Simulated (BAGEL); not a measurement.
# HF/6-31G(d) (density fitting with qzvpp-jkfit, spherical functions) run of C2HClFO+ (SMILES [O+]#CC(F)Cl)

Aim: the vertical ionisation energy of C2HClFO+ at HF/6-31G* (density fitting with qzvpp-jkfit, spherical functions), from 2 runs. 

Program for the calculation: BAGEL 1.2.2.

1 further run of the same task is left out (set aside as unsound or not needed). Runs told in other sessions of the task aren't counted.

### 1 The structure to begin with

C2HClFO+ has 6 atoms, charge +1, and is taken as a singlet. As SMILES, `[O+]#CC(F)Cl`. Geometry: relaxed at GFN2-xTB.

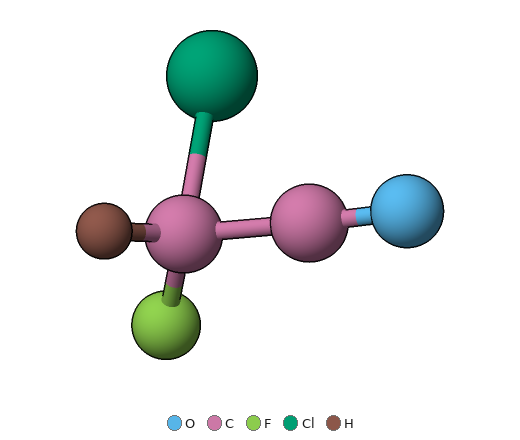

The structure, seen from a chosen angle (oxygen blue, carbon pink, fluorine green, chlorine teal, hydrogen brown).

### 2 The energy at HF/6-31G(d) (density fitting with qzvpp-jkfit, spherical functions)

Input file calc.json:

```json
{ "bagel" : [

{
  "title" : "molecule",
  "basis" : "6-31gs.json",
  "df_basis" : "qzvpp-jkfit",
  "angstrom" : true,
  "geometry" : [
    { "atom" : "O", "xyz" : [    1.385050,   -0.720780,    1.330660 ] },
    { "atom" : "C", "xyz" : [    0.560810,   -0.402670,    0.648600 ] },
    { "atom" : "C", "xyz" : [   -0.474190,    0.045930,   -0.237080 ] },
    { "atom" : "F", "xyz" : [   -0.795630,   -0.771000,   -1.220490 ] },
    { "atom" : "Cl", "xyz" : [    0.707750,    1.386410,   -0.759620 ] },
    { "atom" : "H", "xyz" : [   -1.383790,    0.462100,    0.237930 ] }
  ]
},
{ "title" : "hf", "charge" : 1 },
{ "title" : "print", "file" : "orbitals.molden", "orbitals" : true }

]}
```

The basis set 6-31G* is read from a file made from the Basis Set Exchange's data (not shown).

Run with:

```console
$ BAGEL_NUM_THREADS=1 BAGEL calc.json > calc.out
```

Standard output:

```text
* using 1 threads per process

  ===============================================================
  ===============================================================

  *** Geometry ***

  { "atom" : "O", "xyz" : [      2.617365,     -1.362077,      2.514583 ] },
  { "atom" : "C", "xyz" : [      1.059777,     -0.760936,      1.225676 ] },
  { "atom" : "C", "xyz" : [     -0.896089,      0.086795,     -0.448016 ] },
  { "atom" : "F", "xyz" : [     -1.503523,     -1.456979,     -2.306392 ] },
  { "atom" : "Cl", "xyz" : [      1.337454,      2.619935,     -1.435474 ] },
  { "atom" : "H", "xyz" : [     -2.614984,      0.873242,      0.449623 ] },

  Number of auxiliary basis functions:      450

  Since a DF basis is specified, we compute 2- and 3-index integrals:
    o Being stored without compression. Storage requirement is 0.021 GB

  Number of basis functions:       76
  Number of electrons      :       47

    * METHOD: MOLECULE                             0.33

  *** RHF ***

  === Nuclear Repulsion ===
   209.5053795870

      * DIIS with orbital gradients will be used.

  === RHF iteration (6-31gs.json) ===
      0       -709.41025323          0.02908206           0.08
      1       -709.48346137          0.02776892           0.08
      2       -709.71432269          0.00242628           0.08
      3       -709.71724449          0.00132238           0.08
      4       -709.71805334          0.00024232           0.08
      5       -709.71813195          0.00009852           0.07
      6       -709.71814361          0.00004253           0.08
      7       -709.71814599          0.00001312           0.08
      8       -709.71814623          0.00000596           0.08
      9       -709.71814627          0.00000292           0.08
     10       -709.71814628          0.00000152           0.08
     11       -709.71814629          0.00000062           0.08
     12       -709.71814629          0.00000022           0.08
     13       -709.71814629          0.00000010           0.08
     14       -709.71814629          0.00000004           0.08
     15       -709.71814629          0.00000002           0.08
     16       -709.71814629          0.00000001           0.08
     17       -709.71814629          0.00000000           0.08
    * SCF iteration converged.

    * Permanent dipole moment:
           (    0.567440,     0.283479,    -1.130505) a.u.

    * METHOD: HF                                   1.60

    * METHOD: PRINT                                0.02

  ===============================================================
```

Wall time 2.1 s (1 thread of Arm Neoverse N1, shared host); peak memory 0.1 GiB.

### 3 Doublet [C2HClFO]2+

Input file calc.json:

```json
{ "bagel": [

{
  "title": "molecule",
  "basis": "6-31gs.json",
  "df_basis": "qzvpp-jkfit",
  "angstrom": true,
  "geometry": [
    { "atom": "O", "xyz": [       1.385050,      -0.720780,       1.330660 ] },
    { "atom": "C", "xyz": [       0.560810,      -0.402670,       0.648600 ] },
    { "atom": "C", "xyz": [      -0.474190,       0.045930,      -0.237080 ] },
    { "atom": "F", "xyz": [      -0.795630,      -0.771000,      -1.220490 ] },
    { "atom": "Cl", "xyz": [       0.707750,       1.386410,      -0.759620 ] },
    { "atom": "H", "xyz": [      -1.383790,       0.462100,       0.237930 ] }
  ]
},

{
  "title": "uhf",
  "charge": 2,
  "nopen": 1
},

{
  "title": "print",
  "file": "orbitals.molden",
  "orbitals": true
}

]}
```

The basis set 6-31G* is read from a file made from the Basis Set Exchange's data (not shown).

Run with:

```console
$ BAGEL_NUM_THREADS=1 BAGEL calc.json > calc.out
```

Standard output:

```text
* using 1 threads per process

  ===============================================================
  ===============================================================

  *** Geometry ***

  { "atom" : "O", "xyz" : [      2.617365,     -1.362077,      2.514583 ] },
  { "atom" : "C", "xyz" : [      1.059777,     -0.760936,      1.225676 ] },
  { "atom" : "C", "xyz" : [     -0.896089,      0.086795,     -0.448016 ] },
  { "atom" : "F", "xyz" : [     -1.503523,     -1.456979,     -2.306392 ] },
  { "atom" : "Cl", "xyz" : [      1.337454,      2.619935,     -1.435474 ] },
  { "atom" : "H", "xyz" : [     -2.614984,      0.873242,      0.449623 ] },

  Number of auxiliary basis functions:      450

  Since a DF basis is specified, we compute 2- and 3-index integrals:
    o Being stored without compression. Storage requirement is 0.021 GB

  Number of basis functions:       76
  Number of electrons      :       47

    * METHOD: MOLECULE                             0.33

  *** Open-shell HF ***

  === Nuclear Repulsion ===
   209.5053795870

      * DIIS with orbital gradients will be used.

  === UHF iteration (6-31gs.json) ===
      0       -708.63512767          0.06510341           0.15
      1       -708.72161476          0.06759714           0.15
      2       -708.78813441          0.05960681           0.15
      3       -709.07323883          0.00368235           0.15
      4       -709.07587568          0.00182146           0.15
      5       -709.07662738          0.00053828           0.15
      6       -709.07680034          0.00017389           0.15
      7       -709.07684131          0.00009699           0.15
      8       -709.07686801          0.00008010           0.15
      9       -709.07688069          0.00007654           0.15
[... 69 lines of this table left out ...]
     79       -709.07736958          0.00000001           0.15
     80       -709.07736958          0.00000001           0.15
     81       -709.07736958          0.00000001           0.15
     82       -709.07736958          0.00000001           0.15
    * SCF iteration converged.

    * S^2 (UHF) is 0.7602

    * Permanent dipole moment:
           (    0.311655,    -0.889266,    -0.749864) a.u.

    * METHOD: UHF                                 12.86

    * METHOD: PRINT                                0.02

  ===============================================================
```

Wall time 14 s (1 thread of Arm Neoverse N1, shared host); peak memory 0.1 GiB.

### 4 Outcome

At HF/6-31G* (density fitting with qzvpp-jkfit, spherical functions):

| quantity | value |
| --- | --- |
| singlet C2HClFO+: total energy | -709.71815 Eh |
| singlet C2HClFO+: HOMO energy | -19.25 eV |
| singlet C2HClFO+: LUMO energy | -5.03 eV |
| singlet C2HClFO+: HOMO–LUMO gap | 14.22 eV |
| doublet [C2HClFO]2+: total energy | -709.07737 Eh |
| doublet [C2HClFO]2+: ⟨S²⟩ | 0.760 |
| vertical ionisation energy (to the doublet dication) | 17.436 eV |

Removing an electron at fixed nuclei costs 17.44 eV (1682 kJ/mol). The negative HOMO energy of the first species, 19.25 eV, lies 1.81 eV above that difference.
